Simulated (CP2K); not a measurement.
# C3H4FO− (SMILES C/C(F)=C/[O-]), step by step

Wanted: a structure relaxation (PM6), then the harmonic vibrations of C3H4FO−. 

Program for the calculation: CP2K 2026.2.

2 further runs of the same task are left out: 2 set aside as unsound or not needed.

### Step 1. The system as given

The species is C3H4FO− (9 atoms), meant as a singlet with charge -1. As SMILES, `C/C(F)=C/[O-]`. All atoms were displaced at random from a relaxed shape. The run starts from this shape.

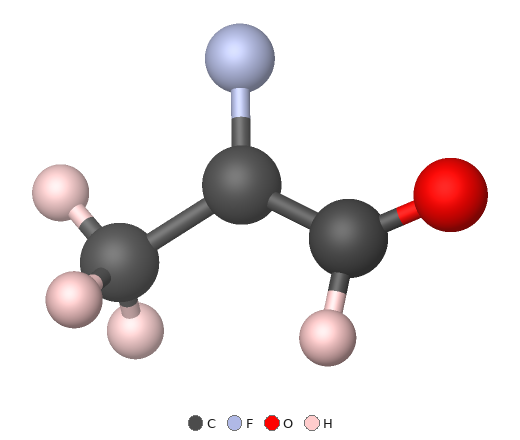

The structure, seen from a chosen angle (carbon dark grey, fluorine light blue, oxygen red, hydrogen pink).

### Step 2. A geometry optimisation at PM6 (run 1)

Contents of molecule.xyz:

```xyz
9

C     -0.222157    -1.143360    -0.181025
C      0.476766     0.234327    -0.074076
F      1.850141     0.241158    -0.320740
C     -0.210971     1.395399     0.273155
O      0.166072     2.517822     0.442479
H     -0.536275    -1.472349     0.743831
H      0.605180    -1.789471    -0.428509
H     -0.998043    -1.190108    -0.932393
H     -1.276655     1.156029     0.399742
```

Contents of qs.inp:

```
&GLOBAL
   PROJECT_NAME qs
   RUN_TYPE GEO_OPT
   PRINT_LEVEL LOW
&END GLOBAL

&FORCE_EVAL
   METHOD Quickstep
   &DFT
      CHARGE -1
      &QS
         METHOD PM6
         EPS_DEFAULT 1.0E-10
         &SE
            &COULOMB
               CUTOFF [angstrom] 50
               RC_RANGE [angstrom] 0
            &END COULOMB
            &EXCHANGE
               CUTOFF [angstrom] 50
               RC_RANGE [angstrom] 0
            &END EXCHANGE
         &END SE
      &END QS
      &POISSON
         PERIODIC NONE
         POISSON_SOLVER ANALYTIC
      &END POISSON
      &SCF
         SCF_GUESS ATOMIC
         EPS_SCF 1.0E-07
         MAX_SCF 80
         ADDED_MOS 4
         &DIAGONALIZATION
            ALGORITHM STANDARD
         &END DIAGONALIZATION
         &MIXING
            METHOD DIRECT_P_MIXING
            ALPHA 0.4
         &END MIXING
      &END SCF
      &PRINT
         &MOMENTS
            PERIODIC F
            REFERENCE COM
            MAX_MOMENT 1
         &END MOMENTS
         &MULLIKEN OFF
         &END MULLIKEN
         &HIRSHFELD OFF
         &END HIRSHFELD
      &END PRINT
   &END DFT
   &SUBSYS
      &CELL
         ABC 11.1 12.3 9.7
         PERIODIC NONE
      &END CELL
      &TOPOLOGY
         COORD_FILE_NAME molecule.xyz
         COORD_FILE_FORMAT XYZ
         &CENTER_COORDINATES
         &END CENTER_COORDINATES
      &END TOPOLOGY
   &END SUBSYS
&END FORCE_EVAL

&MOTION
   &GEO_OPT
      OPTIMIZER LBFGS
      MAX_ITER 100
      MAX_FORCE 1.0E-04
      RMS_FORCE 6.7E-05
   &END GEO_OPT
   &PRINT
      &TRAJECTORY
         &EACH
            GEO_OPT 1
         &END EACH
      &END TRAJECTORY
      &FORCES ON
         &EACH
            GEO_OPT 1
         &END EACH
      &END FORCES
      &RESTART OFF
      &END RESTART
      &RESTART_HISTORY OFF
      &END RESTART_HISTORY
   &END PRINT
&END MOTION
```

The run is started by

```sh
$ OMP_NUM_THREADS=1 cp2k.psmp qs.inp > qs.out
```

The log of the run:

```text
CP2K| version string:                                       CP2K version 2026.2
[...]
 GLOBAL| Method name                                                        CP2K
[...]
 GLOBAL| Run type                                                        GEO_OPT
[...]
                             - Atoms:                                          9
[...]
                             - Spherical basis functions:                     24
[...]
 Number of electrons:                                                         30
[...]
     1 P_Mix/Diag. 0.40E+00    0.0     0.84651574       -37.1443803437 -3.71E+01
[...]
  *** SCF run converged in    20 steps ***
[...]
 ENERGY| Total FORCE_EVAL ( QS ) energy [hartree]            -43.532436492386573
[...]
 OPT| Step number                                                              1
[...]
 OPT| Total energy [hartree]                                      -43.5417747024
[...]
 OPT| Step number                                                             25
[...]
 OPT| Total energy [hartree]                                      -43.5485599609
[...]
 OPT| Step number                                                             26
[...]
 OPT| Total energy [hartree]                                      -43.5485601043
[...]
 ***                    GEOMETRY OPTIMIZATION COMPLETED                      ***
[...]
    14 DIIS/Diag.  0.50E-07    0.0     0.00000003       -43.5485601043 -7.11E-15
  *** SCF run converged in    14 steps ***
  Core-core repulsion energy [eV]:                           2126.62135377457071
  Core Hamiltonian energy [eV]:                             -1992.71379652636256
  Two-electron integral energy [eV]:                        -2637.84828529277456
  Electronic energy [eV]:                                   -3311.63793917274961
  Total energy [eV]:                                        -1185.01658539817913
  Atomic reference energy [eV]:                              1180.54814342325108
  Heat of formation [kcal/mol]:                              -103.04472806110655
[...]
 SE_DIPOLE| Moment [Debye]          1.37945702       5.27573040       0.67814038
 SE_DIPOLE| Derivative [a.u.]       0.00000000       0.00000000       0.00000000
 ENERGY| Total FORCE_EVAL ( QS ) energy [hartree]            -43.548560104291127
[...]
```

Wall time 1.8 s (1 thread of Intel Xeon Platinum 8488C (Sapphire Rapids), shared host); peak memory 0.19 GiB.

Step by step:

```
step  energy from the first frame kept (eV)  largest force (eV/Å)
   1                                 0.0000                2.4970
   3                                -0.1109                0.6544
   5                                -0.1677                0.7437
   7                                -0.1748                0.2230
   9                                -0.1797                0.1435
  11                                -0.1820                0.1246
  13                                -0.1829                0.0587
  15                                -0.1834                0.0833
  17                                -0.1841                0.0826
  19                                -0.1844                0.0695
  21                                -0.1846                0.0216
  23                                -0.1846                0.0368
  25                                -0.1846                0.0075
  27                                -0.1846                0.0060
```

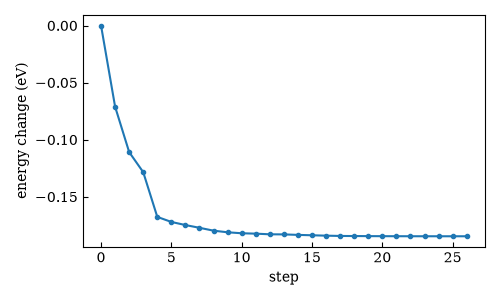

Energy along the run.

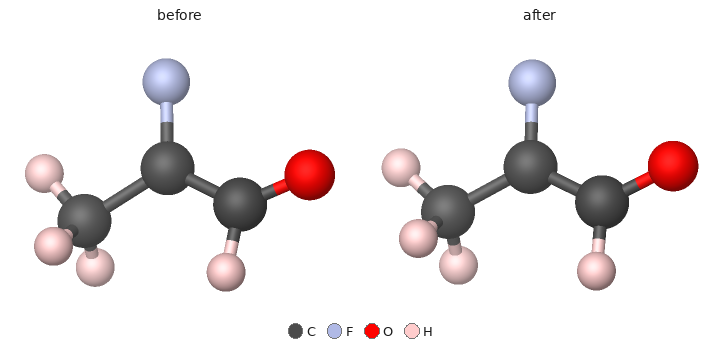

Before and after, at one scale.

After the run. Bond lengths: C1–C2 1.486 Å, C2–F3 1.349 Å, C2–C4 1.377 Å, C4–O5 1.260 Å, C1–H6 1.097 Å, C1–H7 1.096 Å, C1–H8 1.097 Å, C4–H9 1.107 Å. Some angles: C1–C2–F3 114.0°, C1–C2–C4 126.7°, F3–C2–C4 119.3°, C2–C4–O5 128.2°, C2–C1–H6 111.2°, C2–C1–H7 111.5°, C2–C1–H8 111.2°, C2–C4–H9 115.7°, O5–C4–H9 116.1°, H6–C1–H7 107.4°.

### Step 3. The harmonic vibrations at PM6 (run 2)

Contents of molecule.xyz:

```xyz
9

C      5.125245     4.636900     4.758919
C      5.702363     6.000827     4.886347
F      7.029818     6.058771     4.651950
C      5.025561     7.153378     5.216237
O      5.487873     8.319348     5.341088
H      4.706804     4.293395     5.713105
H      5.882953     3.907299     4.451156
H      4.324265     4.613920     4.010015
H      3.938489     7.038031     5.392176
```

Contents of mol.inp:

```
&FORCE_EVAL
    METHOD QS
    &DFT
        CHARGE -1
        &QS
            METHOD PM6
            EPS_DEFAULT 1.0E-10
            &SE
                &COULOMB
                    CUTOFF [angstrom] 50
                    RC_RANGE [angstrom] 0
                &END COULOMB
                &EXCHANGE
                    CUTOFF [angstrom] 50
                    RC_RANGE [angstrom] 0
                &END EXCHANGE
            &END SE
        &END QS
        # isolated system
        &POISSON
            PERIODIC NONE
            POISSON_SOLVER ANALYTIC
        &END POISSON
        &SCF
            SCF_GUESS ATOMIC
            EPS_SCF 1.0E-08
            MAX_SCF 80
            ADDED_MOS 4
            &DIAGONALIZATION
                ALGORITHM STANDARD
            &END DIAGONALIZATION
            &MIXING
                METHOD DIRECT_P_MIXING
                ALPHA 0.4
            &END MIXING
        &END SCF
        # extra output
        &PRINT
            &MOMENTS
                PERIODIC F
                REFERENCE COM
                MAX_MOMENT 1
            &END MOMENTS
            &MULLIKEN OFF
            &END MULLIKEN
            &HIRSHFELD OFF
            &END HIRSHFELD
        &END PRINT
    &END DFT
    &SUBSYS
        # vacuum box
        &CELL
            ABC 11.1 12.4 9.7
            PERIODIC NONE
        &END CELL
        &TOPOLOGY
            COORD_FILE_NAME molecule.xyz
            COORD_FILE_FORMAT XYZ
            &CENTER_COORDINATES
            &END CENTER_COORDINATES
        &END TOPOLOGY
    &END SUBSYS
&END FORCE_EVAL
# normal modes by finite differences
&VIBRATIONAL_ANALYSIS
    DX 0.02
    INTENSITIES T
    NPROC_REP 1
    &PRINT
        &PROGRAM_RUN_INFO ON
        &END PROGRAM_RUN_INFO
    &END PRINT
&END VIBRATIONAL_ANALYSIS
&GLOBAL
    PROJECT mol
    RUN_TYPE VIBRATIONAL_ANALYSIS
    PRINT_LEVEL LOW
&END GLOBAL
```

The run is started by

```sh
$ OMP_NUM_THREADS=1 cp2k.psmp -i mol.inp > mol.out 2>&1
```

The log of the run:

```text
CP2K| version string:                                       CP2K version 2026.2
[...]
 GLOBAL| Method name                                                        CP2K
[...]
 GLOBAL| Run type                                           VIBRATIONAL_ANALYSIS
[...]
                             - Atoms:                                          9
[...]
                             - Spherical basis functions:                     24
[...]
  Dipole moment [Debye]
    X=   -0.00087828 Y=   -0.00037313 Z=   -0.00008241     Total=     0.00095780
 VIB|
[...]
 VIB|Frequency (cm^-1) -7.3856309857E+01    2.0334380487E+02    2.2513497540E+02
 VIB|IR int (KM/Mole)   1.4850471040E-01    3.3650111363E-02    3.9947041997E+00
[...]
 VIB|Frequency (cm^-1)  1.4840125342E+03    1.7338328307E+03    2.6451013346E+03
 VIB|IR int (KM/Mole)   1.3753521660E+02    6.9686776849E+02    2.6424979946E+01
[...]
 VIB|Frequency (cm^-1)  2.6875993693E+03    2.6985513440E+03    2.7779821244E+03
 VIB|IR int (KM/Mole)   9.7939388122E+00    2.1069792034E+01    5.2059400157E+00
[...]
```

Wall time 2.8 s (1 thread of Intel Xeon Platinum 8488C (Sapphire Rapids), shared host); peak memory 0.19 GiB.

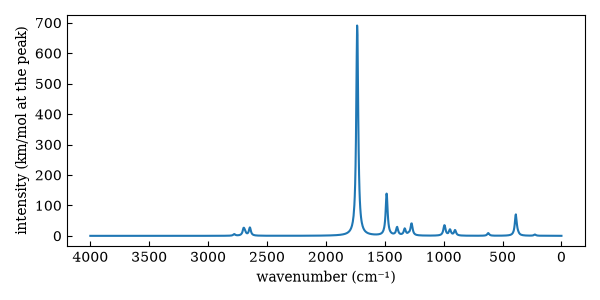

Harmonic infrared spectrum, unscaled, lines broadened by 10 cm⁻¹.

### Step 4. Summary of results

| quantity | value |
| --- | --- |
| run 1, PM6: total energy at the end | -43.54856 Eh |
| run 1, PM6: heat of formation | -103.0 kcal/mol |
| run 2, PM6: lowest harmonic wavenumber | 74i cm⁻¹ (imaginary) |
| run 2, PM6: highest harmonic wavenumber | 2778 cm⁻¹ |

The optimisation (run 1, PM6) took 26 steps. 1 mode is imaginary (lowest 74i cm⁻¹): a first-order saddle point.
